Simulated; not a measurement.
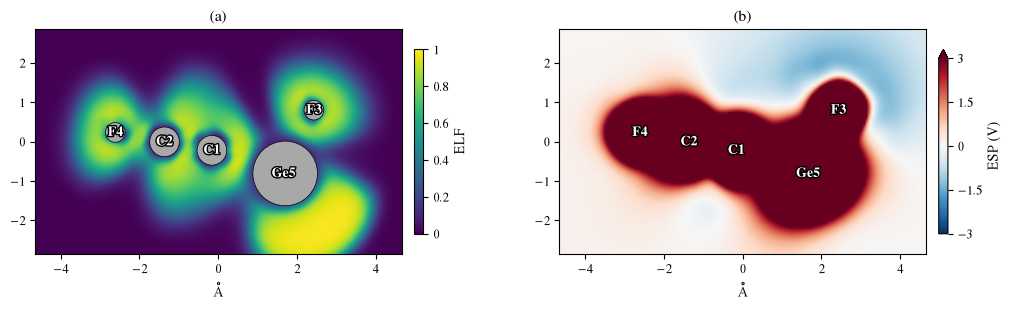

Figure. C2F2Ge (SMILES FC#[C][Ge][F]). (a) electron localisation function; (b) molecular electrostatic potential on the molecular plane. Grey discs cover the atomic cores in the ELF map.

Geometry: B3LYP-D3(BJ)/def2-SVP.

Computed with an electronic-structure code, isolated molecule in a Gaussian basis; Kohn-Sham density functional theory, functional PBE0.

```xyz
5

C     0.3506   -0.0890   -0.0539
C     0.8418    0.0345   -1.1663
F    -1.8413   -0.8183    1.5029
F     1.3405    0.1580   -2.3312
Ge   -0.2159   -0.2010    1.8119
```

### Describe what can be read from this map.

- The plane passes through C, F and Ge nuclei.
- C–C (1.22 Å): the ELF peaks at about 0.80 between the atoms (a short, multiple covalent bond).
- C–F (1.27 Å): the ELF peaks at about 0.80 between the atoms: a polar covalent bond.
- Ge–F (1.77 Å): the ELF peaks at about 0.85 in the valence shell of F, 0.6 Å from its nucleus, and is about 0.20 at the midpoint.
- C–Ge (1.95 Å): the ELF peaks at about 0.95 in the valence shell of C, 0.7 Å from its nucleus, and is about 0.60 at the midpoint.
- The ELF also peaks beside F4 and F3, away from the bonds: lone-pair regions.
- Outside the dense part of the molecule the potential is most negative (−1.5 V) near F3.

Cost: the run behind this (5 atoms in its input) took 13 s of wall time on one thread of Arm Neoverse V1. Launch command: `dft run input.yaml --threads 1 --pin off --max-ram 2610MiB --events-out events.jsonl --progress --plain --runs-dir runs`. The host was shared, so the time is rough. The program was a development build.
